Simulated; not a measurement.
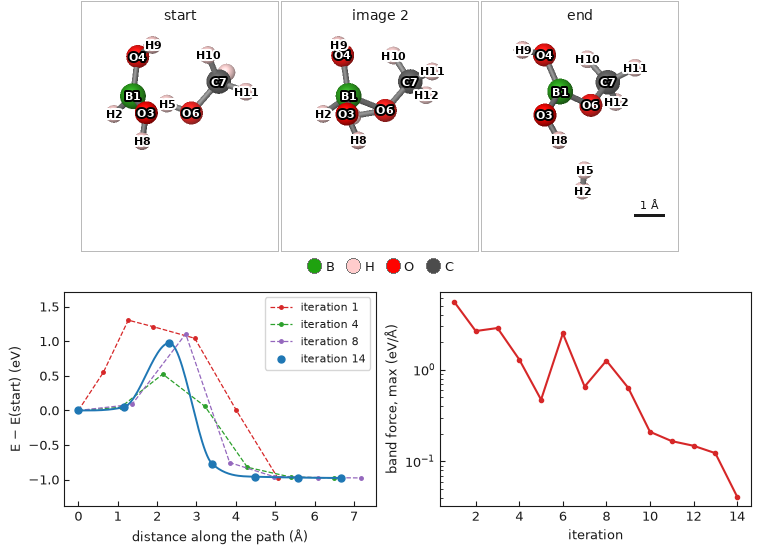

A nudged-elastic-band calculation for CH7BO3, made up of BH$_{3}$O$_{2}$ and CH4O. Images are numbered from 0 (start) to 6 (end). The plot follows the band through its iterations. Style: ball-and-stick. Shown from a free direction.

Method: UKS PBE-D4/def2-SVP. Run with 5 movable images; climbing image; force threshold 0.05 eV/Å; iteration limit 60; starting path through a guess of the saddle point.

Q: Did the band converge, and can the barrier be trusted?

A: The result is final at these settings. The band converged in 14 iterations. The largest component of the band force went from 5.6 to 0.041 eV/Å. The climbing image converged on the top of the path. Its vibrational analysis gives one imaginary mode (1203i cm⁻¹), as a transition state must have. The first iteration put the highest image at 1.31 eV. The energy climbs by 0.98 eV to image 2 and then falls by 1.95 eV, so the end point sits at −0.97 eV.

Limits of the set-up: the start holds two separate molecules, 2.3 Å apart at their closest, whose relative position is a soft coordinate.

The run took 3 min on 4 threads of Arm Neoverse N1 (shared host), peak memory 0.17 GiB.
